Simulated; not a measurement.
C$_{2}$H$_{11}$BSi$_{2}$: several calculations on one system

**1. Relaxation**

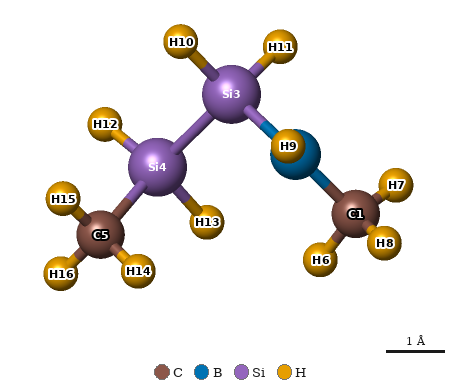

This is the input geometry for a relaxation of C2H11BSi2. Style: ball-and-stick. Shown at a tilt.

The run was meant to prepare an end point of a later path (torsion) calculation, from a guessed geometry; whether the relaxed structure still is that end point isn't judged here.

The calculation used an electronic-structure code, RKS PBE0-D4/def2-SVP.

The input:
```yaml
crystal:
  periodic: [false, false, false]
  atoms:
    - { symbol: C, position_ang: [-0.3995, -2.3722, -0.4542] }
    - { symbol: B, position_ang: [0.694, -1.5912, 0.3439] }
    - { symbol: Si, position_ang: [1.439, 0.0554, -0.3533] }
    - { symbol: Si, position_ang: [-0.0683, 1.5876, -0.5816] }
    - { symbol: C, position_ang: [-1.0031, 1.8109, 1.0412] }
    - { symbol: H, position_ang: [-1.3196, -1.6339, -0.5803] }
    - { symbol: H, position_ang: [-0.042, -2.6098, -1.4652] }
    - { symbol: H, position_ang: [-0.7233, -3.2229, 0.0744] }
    - { symbol: H, position_ang: [1.0766, -2.0099, 1.4176] }
    - { symbol: H, position_ang: [2.4822, 0.5526, 0.6314] }
    - { symbol: H, position_ang: [2.089, -0.2035, -1.6227] }
    - { symbol: H, position_ang: [0.4622, 2.8586, -1.0044] }
    - { symbol: H, position_ang: [-1.1623, 1.1292, -1.5905] }
    - { symbol: H, position_ang: [-1.4742, 0.8672, 1.4047] }
    - { symbol: H, position_ang: [-0.2729, 2.1495, 1.8194] }
    - { symbol: H, position_ang: [-1.8007, 2.61, 0.9639] }
basis:
  gaussian: { orbitals: def2-SVP }
hamiltonian:
  xc: pbe0
  dispersion: d4
relax:
  f_tol: 0.015
  max_steps: 40
```

Launched with:
```bash
dft run input.yaml --threads 2 --pin off --max-ram 3072MiB --backend cpu --events-out ev --progress --plain --runs-dir out
```

### Where does the relaxation end?

The energy falls by 0.660 eV in 18 geometry steps. The largest force component goes from 3.3 to 0.01 eV/Å. The atom that moves furthest after the best rigid fit is H9 (0.87 Å). Largest moves by element: H 0.87 Å, C 0.34 Å, B 0.24 Å, Si 0.15 Å. Near-neighbour distances that change, for instance: Si3–Si4 2.161 → 2.360 Å, C1–H6 1.186 → 1.110 Å, B2–Si3 1.937 → 2.009 Å, Si4–H12 1.441 → 1.499 Å. Bond angles that change, for instance: B2–Si3–Si4 111.9° → 104.4°, B2–Si3–H10 108.0° → 114.1°, B2–C1–H7 110.5° → 116.5°. Among other motions, groups turn about C1–B2 by about 45°, B2–Si3 by about 30°. The run took 86 s on 2 threads of Arm Neoverse V2 (shared host), peak memory 0.33 GiB.

Step by step:

```json
{"step": "0", "E − E(0), eV": "0.0000", "largest force component, eV/Å": "3.2711"}
{"step": "1", "E − E(0), eV": "-0.5628", "largest force component, eV/Å": "0.8754"}
{"step": "2", "E − E(0), eV": "-0.6143", "largest force component, eV/Å": "0.1963"}
{"step": "3", "E − E(0), eV": "-0.6209", "largest force component, eV/Å": "0.1312"}
{"step": "4", "E − E(0), eV": "-0.6307", "largest force component, eV/Å": "0.2123"}
{"step": "5", "E − E(0), eV": "-0.6474", "largest force component, eV/Å": "0.2923"}
{"step": "6", "E − E(0), eV": "-0.6515", "largest force component, eV/Å": "0.2050"}
{"step": "7", "E − E(0), eV": "-0.6551", "largest force component, eV/Å": "0.1106"}
{"step": "8", "E − E(0), eV": "-0.6573", "largest force component, eV/Å": "0.0545"}
{"step": "9", "E − E(0), eV": "-0.6583", "largest force component, eV/Å": "0.0896"}
{"step": "10", "E − E(0), eV": "-0.6587", "largest force component, eV/Å": "0.0967"}
{"step": "11", "E − E(0), eV": "-0.6592", "largest force component, eV/Å": "0.0651"}
{"step": "12", "E − E(0), eV": "-0.6595", "largest force component, eV/Å": "0.0229"}
{"step": "13", "E − E(0), eV": "-0.6596", "largest force component, eV/Å": "0.0186"}
{"step": "14", "E − E(0), eV": "-0.6598", "largest force component, eV/Å": "0.0190"}
{"step": "15", "E − E(0), eV": "-0.6599", "largest force component, eV/Å": "0.0222"}
{"step": "16", "E − E(0), eV": "-0.6600", "largest force component, eV/Å": "0.0192"}
{"step": "17", "E − E(0), eV": "-0.6601", "largest force component, eV/Å": "0.0155"}
{"step": "18", "E − E(0), eV": "-0.6601", "largest force component, eV/Å": "0.0102"}
```

Final geometry:

```xyz
16

C    -0.2524   -2.6425   -0.5888
B     0.4564   -1.6044    0.3339
Si    1.4699   -0.0079   -0.3446
Si   -0.1606    1.6894   -0.5235
C    -0.9283    2.0634    1.1585
H    -1.3348   -2.4052   -0.5285
H     0.0330   -2.6321   -1.6500
H    -0.1726   -3.6678   -0.1894
H     0.2775   -1.6916    1.5322
H     2.5252    0.4936    0.5959
H     2.0874   -0.2015   -1.6979
H     0.4573    2.9284   -1.0970
H    -1.2219    1.2335   -1.4801
H    -1.4211    1.1704    1.5730
H    -0.1576    2.3885    1.8741
H    -1.6802    2.8634    1.0765
```

The end point in the same view:

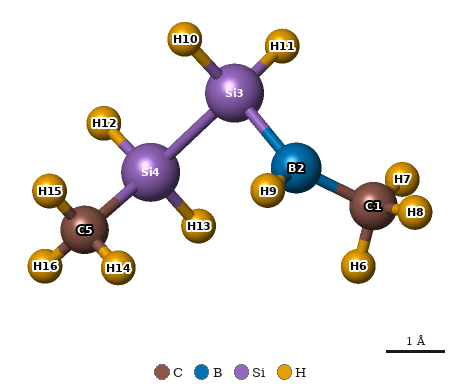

**2. Relaxation**

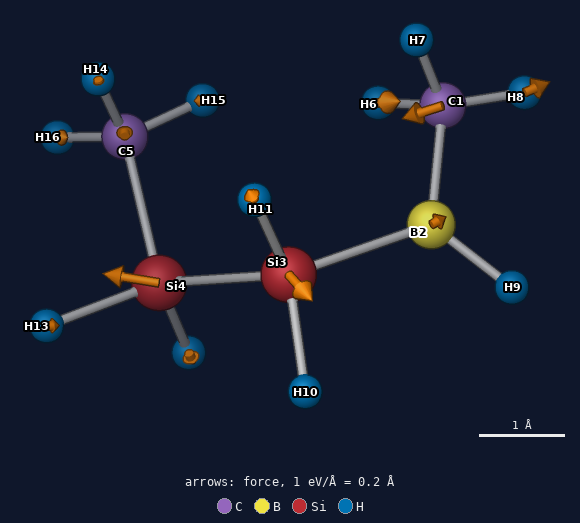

Starting geometry of C₂H₁₁BSi₂ with the computed forces as orange arrows. Style: ball-and-stick. Shown from a free direction.

The run was meant to prepare an end point of a later path (torsion) calculation, from a guessed geometry; whether the relaxed structure still is that end point isn't judged here.

Theory: RKS PBE0-D4/def2-SVP.

The input:
```yaml
crystal:
  periodic: [false, false, false]
  atoms:
    - { symbol: C, position_ang: [-0.3995, -2.3722, -0.4542] }
    - { symbol: B, position_ang: [0.694, -1.5912, 0.3439] }
    - { symbol: Si, position_ang: [1.439, 0.0554, -0.3533] }
    - { symbol: Si, position_ang: [-0.0683, 1.5876, -0.5816] }
    - { symbol: C, position_ang: [-1.28579, 1.08961, -1.93324] }
    - { symbol: H, position_ang: [-1.3196, -1.6339, -0.5803] }
    - { symbol: H, position_ang: [-0.042, -2.6098, -1.4652] }
    - { symbol: H, position_ang: [-0.7233, -3.2229, 0.0744] }
    - { symbol: H, position_ang: [1.0766, -2.0099, 1.4176] }
    - { symbol: H, position_ang: [2.4822, 0.5526, 0.6314] }
    - { symbol: H, position_ang: [2.089, -0.2035, -1.6227] }
    - { symbol: H, position_ang: [-0.79246, 1.86813, 0.63187] }
    - { symbol: H, position_ang: [0.5704, 2.90506, -1.11189] }
    - { symbol: H, position_ang: [-0.79078, 0.896, -2.91411] }
    - { symbol: H, position_ang: [-1.79204, 0.14348, -1.61389] }
    - { symbol: H, position_ang: [-2.09557, 1.86626, -2.08081] }
basis:
  gaussian: { orbitals: def2-SVP }
hamiltonian:
  xc: pbe0
  dispersion: d4
relax:
  f_tol: 0.015
  max_steps: 40
```

Command:
```bash
dft run input.yaml --threads 2 --pin off --max-ram 3072MiB --backend cpu --events-out ev --progress --plain --runs-dir out
```

What follows when this structure is relaxed?

Answer. It isn't relaxed: the largest force vector, on Si4, is 3.49 eV/Å. The final displacements have little in common with the starting forces (cosine between the two patterns 0.12). The atom that moves furthest after the best rigid fit is H6 (1.25 Å). By element the largest moves are H 1.25 Å, B 0.31 Å, Si 0.19 Å, C 0.15 Å. Among the contacts that change: Si3–Si4 2.161 → 2.361 Å, C1–H6 1.186 → 1.102 Å, B2–Si3 1.937 → 2.007 Å, C1–H8 1.053 → 1.111 Å. Bond angles that change, for instance: B2–Si3–Si4 111.9° → 103.7°, B2–C1–H8 111.3° → 103.5°, B2–Si3–H10 108.0° → 115.5°. Among other motions, groups turn about C1–B2 by about 75°, B2–Si3 by about 30°. After 28 accepted moves (34 points after the start) the energy has fallen by 67.5 kJ/mol. Largest force component: 2.6 eV/Å at the start, 0.0064 eV/Å at the end. The line search rejected the trial steps at points 12, 14, 20, 21, 24, 25 of the run, counted from 0. The forces were under the threshold at step 22 (counted from 0), but the run went on from there. The run took 2.5 min on 2 threads of Arm Neoverse V2, with other jobs on the host, peak memory 0.33 GiB.

**3. Path**

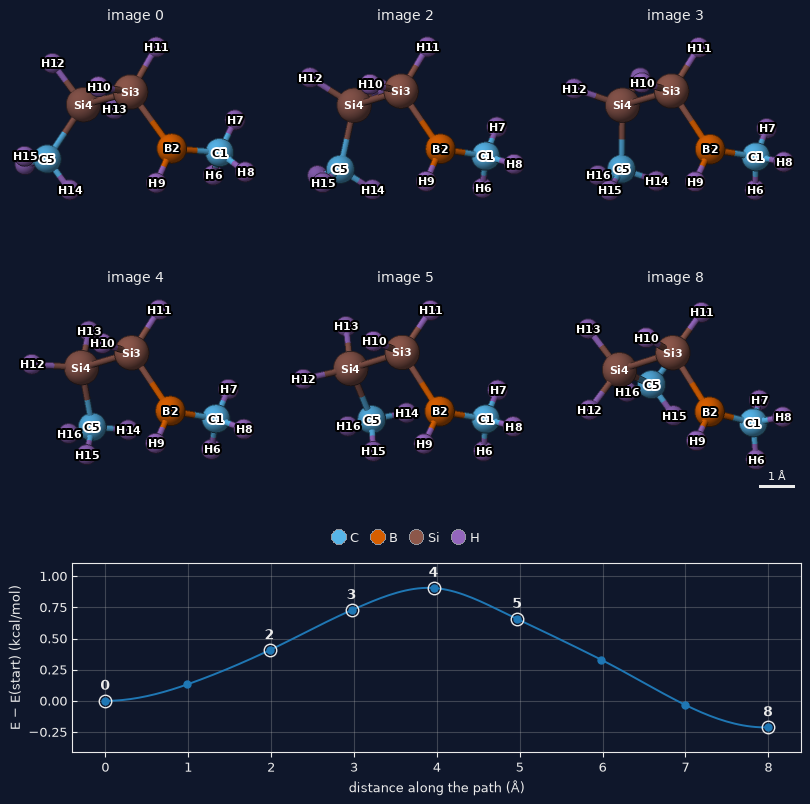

NEB run on C₂H₁₁BSi₂. Images are numbered from 0 (start) to 8 (end). A ball-and-stick model, seen at a tilt.

Method: RKS PBE0-D4/def2-SVP. Run with 7 movable images; climbing image; force threshold 0.03 eV/Å; iteration limit 34; starting path through a guess of the saddle point.

**Describe the mechanism and the energy profile.**

The motion is a rotation about the Si3–Si4 bond by about 125°, with a turn of about 30° about C1–B2. No bond forms or breaks between the ends. Bond angles that change up to the highest image, for instance: B2–C1–H6 105.6° → 108.9°, B2–C1–H8 111.8° → 108.5°. Forward barrier 0.91 kcal/mol, backward barrier 1.12 kcal/mol, with image 4 at the top; the reaction energy is −0.21 kcal/mol. The band converged in 18 iterations. The largest component of the band force went from 14 to 0.021 eV/Å. The climbing image converged on the top of the path. Its vibrational analysis gives 2 imaginary modes over 30i cm⁻¹, so it isn't confirmed as a transition state.

Cost: 8.7 min on 2 threads of Arm Neoverse V2, on a shared host, peak memory 0.34 GiB.
